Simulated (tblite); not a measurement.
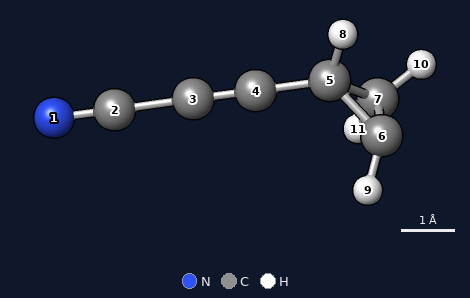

The structure as given in the input (ball-and-stick view, seen at a tilt; atoms are numbered from 1 in the order of the input).

Run report: C6H4N, geometry relaxation

System: C6H4N, multiplicity 2.
Method: GFN2-xTB geometry optimisation, gas phase (tblite 0.8.0).

It belongs to a series of runs on one base structure; here: H removed from sp3 C.

Log
```
step      E/eV     max force
  0    -477.65996    4.321
  1    -477.89985    5.060
  2    -478.12655    2.572
  3    -478.14718    3.975
  4    -478.25214    1.334
  5    -478.28547    0.648
  6    -478.31568    0.388
  7    -478.33040    0.271
  8    -478.33510    0.246
  9    -478.34236    0.225
 10    -478.34586    0.170
 11    -478.34759    0.108
 12    -478.34874    0.107
 13    -478.34999    0.121
 14    -478.35117    0.137
 15    -478.35215    0.107
 16    -478.35282    0.068
 17    -478.35324    0.052
 18    -478.35357    0.053
 19    -478.35399    0.062
 20    -478.35452    0.082
 21    -478.35505    0.079
 22    -478.35550    0.053
 23    -478.35589    0.060
 24    -478.35630    0.074
 25    -478.35672    0.072
 26    -478.35703    0.039
 27    -478.35724    0.037
 28    -478.35746    0.045
 29    -478.35774    0.073
 30    -478.35806    0.077
 31    -478.35836    0.051
 32    -478.35864    0.049
 33    -478.35896    0.078
 34    -478.35935    0.083
 35    -478.35966    0.058
 36    -478.35984    0.027
 37    -478.35996    0.044
 38    -478.36010    0.064
 39    -478.36025    0.061
 40    -478.36037    0.035
 41    -478.36044    0.024
 42    -478.36050    0.025
 43    -478.36055    0.027
 44    -478.36059    0.021
 45    -478.36063    0.017
 46    -478.36066    0.018
 47    -478.36069    0.017
 48    -478.36071    0.011
 49    -478.36071    0.005
```

Trajectory as extended XYZ (Å, eV, eV/Å), 20 of the 50 frames kept, from step=0 to step=49
```
11
Properties=species:S:1:pos:R:3:forces:R:3 step=0 energy=-477.65996
N     4.4713    0.5488    0.4261   -3.4900  -0.7620  -0.2380
C     3.3302    0.2909    0.3537   -1.2840  -0.4190  -0.0080
C     1.8455   -0.0693    0.2815    4.1760   1.0900   0.2040
C     0.6678   -0.3309    0.2028   -0.0670  -0.0390   0.3760
C    -0.7277   -0.6687    0.1402    0.9590  -0.6110  -0.3360
C    -1.8240    0.1628    0.6081    0.4210   1.5110   1.1740
C    -1.5937    0.1237   -0.8190   -1.0240  -0.1700  -0.2950
H    -0.9325   -1.7250    0.2202    0.2290  -0.3650  -0.2660
H    -1.6658    1.0486    1.2133   -0.3760  -0.2570   0.0580
H    -2.3446   -0.4086   -1.3901    0.3290  -0.0540  -0.3120
H    -1.2210    1.0303   -1.2628    0.1260   0.0750  -0.3560
11
Properties=species:S:1:pos:R:3:forces:R:3 step=3 energy=-478.14718
N     4.3496    0.5225    0.4174    2.8060   0.6580   0.1460
C     3.2539    0.2685    0.3523   -3.5690  -0.8330  -0.1700
C     1.9081   -0.0486    0.2840    2.4170   0.5980   0.1370
C     0.7478   -0.3158    0.2243   -3.8500  -0.9760  -0.1590
C    -0.6890   -0.6733    0.1266    0.8400   0.2750   0.0260
C    -1.7878    0.1946    0.6248    0.7110   0.0700   0.3980
C    -1.6234    0.1272   -0.8063    0.2610   0.0600  -0.2370
H    -0.9186   -1.7428    0.2068    0.4610   0.3000  -0.1980
H    -1.6798    1.0623    1.2343   -0.1260   0.1460   0.2590
H    -2.3362   -0.4179   -1.4106    0.1860  -0.0560  -0.0510
H    -1.2191    1.0259   -1.2795   -0.1370  -0.2430  -0.1500
11
Properties=species:S:1:pos:R:3:forces:R:3 step=5 energy=-478.28547
N     4.3560    0.5243    0.4172   -0.6300  -0.1410  -0.0540
C     3.2326    0.2634    0.3521    0.1770   0.0430   0.0450
C     1.9033   -0.0485    0.2842   -0.4810  -0.0790  -0.0010
C     0.7166   -0.3252    0.2243   -0.0030  -0.0480   0.0220
C    -0.6732   -0.6694    0.1260   -0.2060   0.0870  -0.0870
C    -1.7692    0.1972    0.6340    0.5220   0.0330  -0.0630
C    -1.6184    0.1288   -0.8101    0.1490  -0.0940   0.2790
H    -0.9062   -1.7356    0.2010    0.3640   0.1630  -0.1750
H    -1.6829    1.0674    1.2422   -0.0490   0.1430   0.2430
H    -2.3308   -0.4200   -1.4124    0.1950  -0.0710   0.0150
H    -1.2223    1.0203   -1.2846   -0.0380  -0.0350  -0.2250
11
Properties=species:S:1:pos:R:3:forces:R:3 step=8 energy=-478.33510
N     4.3175    0.5161    0.4129    0.1110   0.0240  -0.0040
C     3.1995    0.2554    0.3545   -0.0510   0.0070   0.0240
C     1.8786   -0.0497    0.2855   -0.0170   0.0100   0.0330
C     0.7025   -0.3337    0.2271   -0.0480   0.0020  -0.0720
C    -0.6693   -0.6649    0.1178   -0.0640  -0.0360   0.0300
C    -1.7222    0.2145    0.6464   -0.2100   0.1190  -0.0460
C    -1.6085    0.1298   -0.8010    0.0060   0.1230  -0.0210
H    -0.8678   -1.7273    0.1807    0.0620  -0.1790  -0.0830
H    -1.6889    1.0807    1.2696    0.0970  -0.0020   0.1140
H    -2.3088   -0.4287   -1.4108    0.0720  -0.0570   0.1620
H    -1.2272    1.0104   -1.3086    0.0430  -0.0120  -0.1380
11
Properties=species:S:1:pos:R:3:forces:R:3 step=10 energy=-478.34586
N     4.3118    0.5148    0.4111    0.0030   0.0020   0.0010
C     3.1922    0.2556    0.3578    0.0130   0.0160   0.0040
C     1.8705   -0.0492    0.2891   -0.0750  -0.0060   0.0290
C     0.6945   -0.3355    0.2211    0.0270   0.0580   0.0080
C    -0.6799   -0.6669    0.1183    0.1370  -0.0450   0.0900
C    -1.7269    0.2287    0.6443   -0.0670   0.0220   0.0670
C    -1.6037    0.1404   -0.7987   -0.0680   0.0480  -0.0960
H    -0.8511   -1.7395    0.1671   -0.0690   0.0110  -0.0590
H    -1.6812    1.0839    1.2874    0.0830  -0.0870  -0.0070
H    -2.2962   -0.4366   -1.3949   -0.0660  -0.0400   0.0630
H    -1.2244    1.0071   -1.3285    0.0820   0.0210  -0.1010
11
Properties=species:S:1:pos:R:3:forces:R:3 step=13 energy=-478.34999
N     4.3106    0.5146    0.4107   -0.0090   0.0010   0.0000
C     3.1904    0.2575    0.3592   -0.0160   0.0080   0.0020
C     1.8676   -0.0475    0.2943    0.0260   0.0240   0.0250
C     0.6917   -0.3306    0.2210   -0.0220   0.0130   0.0560
C    -0.6803   -0.6678    0.1242   -0.0740   0.0490  -0.0820
C    -1.7321    0.2308    0.6434    0.0890  -0.0460  -0.0480
C    -1.6049    0.1475   -0.8013    0.0440  -0.0410   0.0440
H    -0.8536   -1.7418    0.1562   -0.0440   0.0610  -0.0320
H    -1.6686    1.0772    1.2938    0.0490  -0.0120   0.0130
H    -2.2997   -0.4431   -1.3824   -0.0360   0.0190   0.0200
H    -1.2157    1.0059   -1.3451   -0.0080  -0.0760   0.0000
11
Properties=species:S:1:pos:R:3:forces:R:3 step=15 energy=-478.35215
N     4.3078    0.5144    0.4104    0.0190   0.0080  -0.0040
C     3.1873    0.2592    0.3603    0.0000   0.0130   0.0210
C     1.8651   -0.0449    0.2997    0.0160   0.0240   0.0170
C     0.6890   -0.3258    0.2262   -0.0070  -0.0230   0.0270
C    -0.6808   -0.6660    0.1223   -0.0230  -0.0110  -0.1040
C    -1.7275    0.2301    0.6429    0.0060   0.0350  -0.0300
C    -1.6040    0.1487   -0.8026    0.0160  -0.0330   0.0150
H    -0.8593   -1.7370    0.1461   -0.0120  -0.0240  -0.0090
H    -1.6565    1.0706    1.2983    0.0330   0.0340   0.0280
H    -2.3056   -0.4457   -1.3732   -0.0070   0.0470   0.0080
H    -1.2101    0.9991   -1.3563   -0.0420  -0.0710   0.0310
11
Properties=species:S:1:pos:R:3:forces:R:3 step=18 energy=-478.35357
N     4.3072    0.5150    0.4097    0.0020   0.0060  -0.0030
C     3.1859    0.2619    0.3638    0.0070   0.0160   0.0290
C     1.8632   -0.0411    0.3049   -0.0160   0.0120   0.0130
C     0.6876   -0.3256    0.2310    0.0150  -0.0340  -0.0300
C    -0.6816   -0.6672    0.1139    0.0180  -0.0330   0.0380
C    -1.7235    0.2335    0.6415    0.0210   0.0090   0.0210
C    -1.6034    0.1471   -0.8032   -0.0300   0.0070  -0.0160
H    -0.8634   -1.7371    0.1387    0.0060  -0.0360   0.0020
H    -1.6453    1.0697    1.3031    0.0260   0.0140  -0.0160
H    -2.3113   -0.4433   -1.3675   -0.0450   0.0100  -0.0200
H    -1.2100    0.9899   -1.3619   -0.0030   0.0290  -0.0200
11
Properties=species:S:1:pos:R:3:forces:R:3 step=21 energy=-478.35505
N     4.3079    0.5174    0.4086   -0.0360   0.0030   0.0150
C     3.1851    0.2683    0.3739   -0.0290   0.0030  -0.0030
C     1.8607   -0.0336    0.3138   -0.0070  -0.0040   0.0160
C     0.6888   -0.3334    0.2299    0.0060  -0.0230  -0.0520
C    -0.6818   -0.6743    0.1090   -0.0350   0.0250   0.0270
C    -1.7149    0.2381    0.6413    0.0480  -0.0610  -0.0130
C    -1.6074    0.1458   -0.8047    0.0240   0.0080   0.0280
H    -0.8674   -1.7454    0.1320    0.0100   0.0320   0.0170
H    -1.6269    1.0729    1.3049    0.0270  -0.0110  -0.0510
H    -2.3267   -0.4370   -1.3647   -0.0100   0.0040   0.0230
H    -1.2121    0.9840   -1.3699    0.0010   0.0240  -0.0060
11
Properties=species:S:1:pos:R:3:forces:R:3 step=23 energy=-478.35589
N     4.3056    0.5190    0.4091   -0.0250   0.0110   0.0240
C     3.1822    0.2722    0.3795   -0.0260  -0.0040  -0.0170
C     1.8580   -0.0298    0.3201   -0.0100  -0.0150   0.0080
C     0.6897   -0.3397    0.2254    0.0010  -0.0050  -0.0360
C    -0.6821   -0.6777    0.1081    0.0080   0.0040  -0.0500
C    -1.7069    0.2377    0.6418   -0.0250  -0.0090  -0.0090
C    -1.6087    0.1457   -0.8050    0.0250  -0.0010   0.0100
H    -0.8687   -1.7480    0.1294   -0.0010   0.0140   0.0200
H    -1.6143    1.0739    1.3022    0.0310   0.0010  -0.0290
H    -2.3362   -0.4329   -1.3614    0.0300   0.0120   0.0500
H    -1.2132    0.9824   -1.3751   -0.0070  -0.0100   0.0290
11
Properties=species:S:1:pos:R:3:forces:R:3 step=26 energy=-478.35703
N     4.2991    0.5233    0.4134    0.0000   0.0230   0.0240
C     3.1756    0.2772    0.3851    0.0060  -0.0080  -0.0070
C     1.8529   -0.0267    0.3296   -0.0070  -0.0210  -0.0220
C     0.6901   -0.3488    0.2139   -0.0090   0.0220   0.0010
C    -0.6818   -0.6824    0.1008    0.0180  -0.0230  -0.0260
C    -1.6993    0.2365    0.6419   -0.0110   0.0330   0.0160
C    -1.6078    0.1457   -0.8045   -0.0220  -0.0010  -0.0180
H    -0.8709   -1.7508    0.1280   -0.0180  -0.0270  -0.0010
H    -1.5918    1.0758    1.2948    0.0260   0.0190   0.0110
H    -2.3456   -0.4267   -1.3504    0.0050  -0.0250  -0.0030
H    -1.2151    0.9798   -1.3787    0.0100   0.0080   0.0250
11
Properties=species:S:1:pos:R:3:forces:R:3 step=28 energy=-478.35746
N     4.2967    0.5267    0.4170   -0.0030   0.0210   0.0210
C     3.1737    0.2787    0.3868    0.0000  -0.0070   0.0020
C     1.8512   -0.0270    0.3317    0.0140  -0.0170  -0.0330
C     0.6896   -0.3508    0.2095   -0.0180   0.0100   0.0030
C    -0.6818   -0.6854    0.0958   -0.0300   0.0040   0.0320
C    -1.6971    0.2377    0.6419    0.0450  -0.0040  -0.0030
C    -1.6086    0.1455   -0.8047   -0.0150   0.0000   0.0090
H    -0.8734   -1.7538    0.1276   -0.0090  -0.0010  -0.0120
H    -1.5808    1.0780    1.2927    0.0210   0.0090   0.0040
H    -2.3490   -0.4261   -1.3462   -0.0140  -0.0290  -0.0290
H    -1.2152    0.9792   -1.3780    0.0090   0.0140   0.0040
11
Properties=species:S:1:pos:R:3:forces:R:3 step=31 energy=-478.35836
N     4.2905    0.5376    0.4287   -0.0100   0.0120   0.0150
C     3.1698    0.2799    0.3894   -0.0060   0.0040   0.0080
C     1.8489   -0.0321    0.3286    0.0160  -0.0130  -0.0400
C     0.6869   -0.3529    0.2007    0.0070  -0.0310   0.0060
C    -0.6837   -0.6909    0.0908   -0.0200   0.0250   0.0400
C    -1.6877    0.2403    0.6433   -0.0030  -0.0140  -0.0040
C    -1.6128    0.1448   -0.8046    0.0120  -0.0040   0.0260
H    -0.8797   -1.7591    0.1257    0.0050   0.0300  -0.0150
H    -1.5561    1.0840    1.2880    0.0150  -0.0080  -0.0070
H    -2.3559   -0.4288   -1.3424    0.0060   0.0280  -0.0100
H    -1.2147    0.9799   -1.3741   -0.0230  -0.0280  -0.0210
11
Properties=species:S:1:pos:R:3:forces:R:3 step=34 energy=-478.35935
N     4.2814    0.5523    0.4449    0.0040   0.0120   0.0200
C     3.1641    0.2826    0.3944    0.0140   0.0050  -0.0130
C     1.8471   -0.0397    0.3191   -0.0060  -0.0100  -0.0210
C     0.6854   -0.3616    0.1919    0.0200  -0.0280   0.0200
C    -0.6868   -0.6948    0.0907    0.0530  -0.0220  -0.0380
C    -1.6779    0.2428    0.6462   -0.0680   0.0310   0.0360
C    -1.6164    0.1436   -0.8017   -0.0030   0.0070  -0.0210
H    -0.8862   -1.7609    0.1202   -0.0080  -0.0150   0.0070
H    -1.5235    1.0893    1.2820   -0.0050   0.0040   0.0050
H    -2.3638   -0.4264   -1.3384    0.0130   0.0300   0.0270
H    -1.2180    0.9754   -1.3753   -0.0140  -0.0150  -0.0230
11
Properties=species:S:1:pos:R:3:forces:R:3 step=36 energy=-478.35984
N     4.2773    0.5611    0.4550    0.0040   0.0110   0.0190
C     3.1622    0.2845    0.3962    0.0100  -0.0020  -0.0210
C     1.8472   -0.0444    0.3120    0.0040  -0.0020  -0.0060
C     0.6857   -0.3682    0.1890    0.0020  -0.0140   0.0160
C    -0.6875   -0.6969    0.0892    0.0090  -0.0130  -0.0220
C    -1.6766    0.2446    0.6484    0.0110   0.0020   0.0030
C    -1.6178    0.1436   -0.7998   -0.0010   0.0160  -0.0100
H    -0.8904   -1.7624    0.1174   -0.0090  -0.0150   0.0130
H    -1.5065    1.0922    1.2793   -0.0240   0.0030   0.0050
H    -2.3676   -0.4232   -1.3348   -0.0120  -0.0010   0.0220
H    -1.2207    0.9718   -1.3779    0.0050   0.0170  -0.0200
11
Properties=species:S:1:pos:R:3:forces:R:3 step=39 energy=-478.36025
N     4.2762    0.5672    0.4632   -0.0090   0.0040   0.0040
C     3.1631    0.2845    0.3934   -0.0020  -0.0020   0.0020
C     1.8488   -0.0481    0.3055    0.0100  -0.0020  -0.0050
C     0.6867   -0.3734    0.1904   -0.0010  -0.0020  -0.0130
C    -0.6872   -0.6988    0.0867   -0.0280   0.0130   0.0240
C    -1.6751    0.2454    0.6491    0.0490  -0.0080  -0.0350
C    -1.6179    0.1456   -0.7997    0.0160  -0.0050   0.0090
H    -0.8936   -1.7643    0.1184   -0.0040   0.0110   0.0000
H    -1.5038    1.0938    1.2789   -0.0180  -0.0090   0.0050
H    -2.3699   -0.4217   -1.3306   -0.0170  -0.0030   0.0080
H    -1.2218    0.9724   -1.3813    0.0030   0.0040   0.0010
11
Properties=species:S:1:pos:R:3:forces:R:3 step=41 energy=-478.36044
N     4.2732    0.5729    0.4702   -0.0040   0.0020  -0.0020
C     3.1619    0.2852    0.3931   -0.0010   0.0010   0.0130
C     1.8489   -0.0508    0.3016    0.0010  -0.0060  -0.0050
C     0.6872   -0.3783    0.1885    0.0060   0.0030  -0.0230
C    -0.6875   -0.7008    0.0855    0.0050   0.0020   0.0080
C    -1.6693    0.2466    0.6488   -0.0010   0.0160  -0.0090
C    -1.6177    0.1463   -0.7997    0.0090  -0.0130  -0.0060
H    -0.8965   -1.7656    0.1180   -0.0070   0.0060  -0.0010
H    -1.4978    1.0951    1.2781   -0.0080  -0.0070   0.0110
H    -2.3742   -0.4202   -1.3260   -0.0040   0.0060   0.0070
H    -1.2226    0.9723   -1.3840    0.0030  -0.0120   0.0080
11
Properties=species:S:1:pos:R:3:forces:R:3 step=44 energy=-478.36059
N     4.2703    0.5781    0.4757    0.0060   0.0040   0.0010
C     3.1604    0.2862    0.3950    0.0030   0.0000   0.0030
C     1.8490   -0.0535    0.2985    0.0000  -0.0040  -0.0010
C     0.6879   -0.3821    0.1834    0.0020   0.0010  -0.0110
C    -0.6875   -0.7023    0.0847    0.0080  -0.0020  -0.0150
C    -1.6647    0.2493    0.6477   -0.0120  -0.0010   0.0170
C    -1.6168    0.1454   -0.8002   -0.0090   0.0040  -0.0010
H    -0.9000   -1.7662    0.1172   -0.0030  -0.0010   0.0080
H    -1.4919    1.0956    1.2788   -0.0050   0.0060   0.0100
H    -2.3788   -0.4182   -1.3212   -0.0010   0.0010  -0.0040
H    -1.2225    0.9703   -1.3857    0.0120  -0.0080  -0.0070
11
Properties=species:S:1:pos:R:3:forces:R:3 step=46 energy=-478.36066
N     4.2707    0.5791    0.4765    0.0010   0.0020   0.0020
C     3.1612    0.2860    0.3952    0.0020  -0.0010  -0.0030
C     1.8500   -0.0548    0.2967    0.0030  -0.0010   0.0030
C     0.6886   -0.3823    0.1815   -0.0030   0.0000  -0.0040
C    -0.6871   -0.7020    0.0843   -0.0110   0.0050  -0.0050
C    -1.6651    0.2501    0.6476    0.0100  -0.0140   0.0050
C    -1.6164    0.1452   -0.8004   -0.0100   0.0090   0.0110
H    -0.9009   -1.7657    0.1183    0.0040   0.0030   0.0070
H    -1.4951    1.0954    1.2810   -0.0020   0.0010   0.0020
H    -2.3794   -0.4178   -1.3205   -0.0030  -0.0010  -0.0090
H    -1.2211    0.9694   -1.3863    0.0090  -0.0050  -0.0080
11
Properties=species:S:1:pos:R:3:forces:R:3 step=49 energy=-478.36071
N     4.2706    0.5803    0.4777   -0.0020   0.0000   0.0020
C     3.1615    0.2858    0.3952    0.0010  -0.0010  -0.0040
C     1.8506   -0.0560    0.2956   -0.0010   0.0000   0.0020
C     0.6890   -0.3826    0.1793   -0.0010   0.0030   0.0000
C    -0.6873   -0.7016    0.0835   -0.0010   0.0000   0.0030
C    -1.6643    0.2500    0.6484    0.0010   0.0020  -0.0040
C    -1.6172    0.1458   -0.7999   -0.0010   0.0000   0.0000
H    -0.9013   -1.7652    0.1197    0.0040  -0.0010   0.0020
H    -1.4966    1.0954    1.2824    0.0010  -0.0040  -0.0010
H    -2.3801   -0.4172   -1.3207   -0.0010   0.0050  -0.0010
H    -1.2195    0.9680   -1.3872    0.0000  -0.0030   0.0010
```

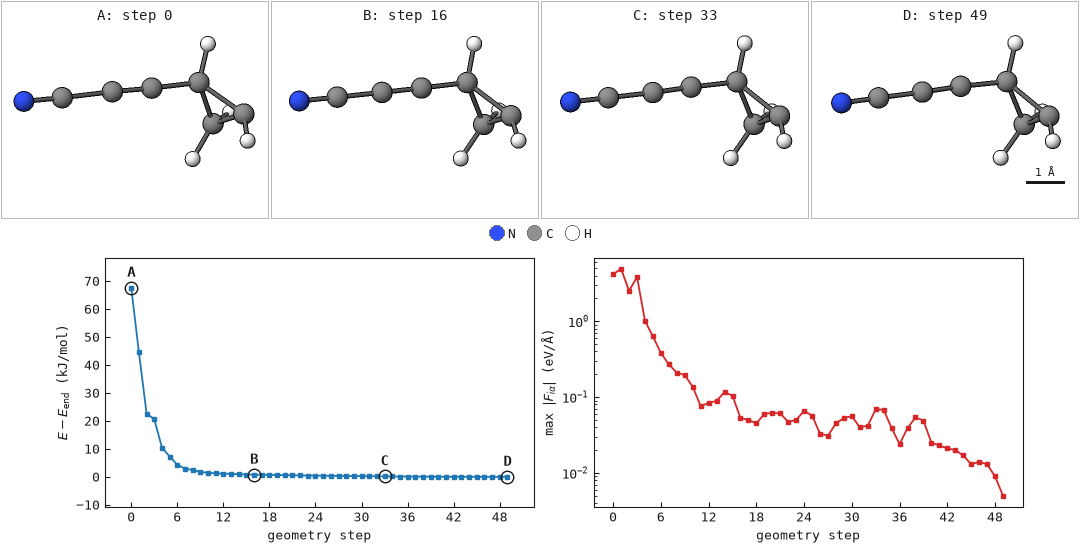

Frames of the relaxation (ball-and-stick view, seen at a tilt) above the curves, on which the letters mark them (steps are counted from 0).

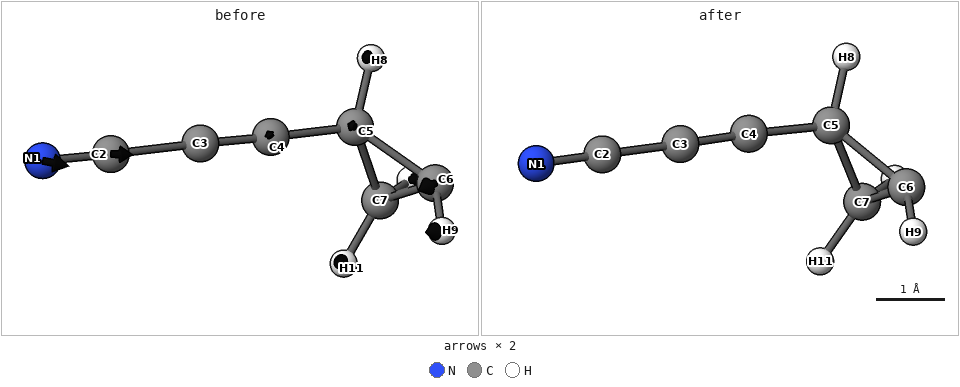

Before (left) and after (right) the relaxation, at one scale (ball-and-stick view, seen at a tilt). The black arrows give the displacements, magnified 2 times. After 49 geometry steps the energy has fallen by 67.6 kJ/mol. The largest force component goes from 4.2 to 0.005 eV/Å. The atom that moves furthest after the best rigid fit is N1 (0.21 Å). Largest moves by element: N 0.21 Å, H 0.19 Å, C 0.19 Å. Among the contacts that change: C2–C3 1.529 → 1.358 Å, C5–C6 1.453 → 1.476 Å, N1–C2 1.172 → 1.150 Å, C5–C7 1.516 → 1.537 Å. Among the angles that change: C4–C5–C6 125.7° → 118.2°, C5–C6–H9 122.5° → 129.2°, C7–C6–H9 123.3° → 130.0°. (Atoms are counted from 1 in the order of the input.)

The run was set up as follows.

Input
```
{"job": {"kind": "relax", "xc": "GFN2-xTB", "basis": "xTB"}, "charge": 0, "multiplicity": 2}
N      4.471300     0.548800     0.426100
C      3.330200     0.290900     0.353700
C      1.845500    -0.069300     0.281500
C      0.667800    -0.330900     0.202800
C     -0.727700    -0.668700     0.140200
C     -1.824000     0.162800     0.608100
C     -1.593700     0.123700    -0.819000
H     -0.932500    -1.725000     0.220200
H     -1.665800     1.048600     1.213300
H     -2.344600    -0.408600    -1.390100
H     -1.221000     1.030300    -1.262800
```

The first line tells a small driver script what to run in tblite; the rest is the geometry in Å.

Launch command:
```bash
OMP_NUM_THREADS=1 python <driver script> task.json out
```

Results in brief

| quantity | value |
| --- | --- |
| outcome | converged |
| total energy | −478.3607 eV |
| hardware | 1 CPU thread, shared host |
| peak memory | 0.18 GiB |

Cost: the GFN2-xTB geometry optimisation behind this (11 atoms in its input) took 0.2 s on one thread of Arm Neoverse V1. The machine was shared, so the time is rough.
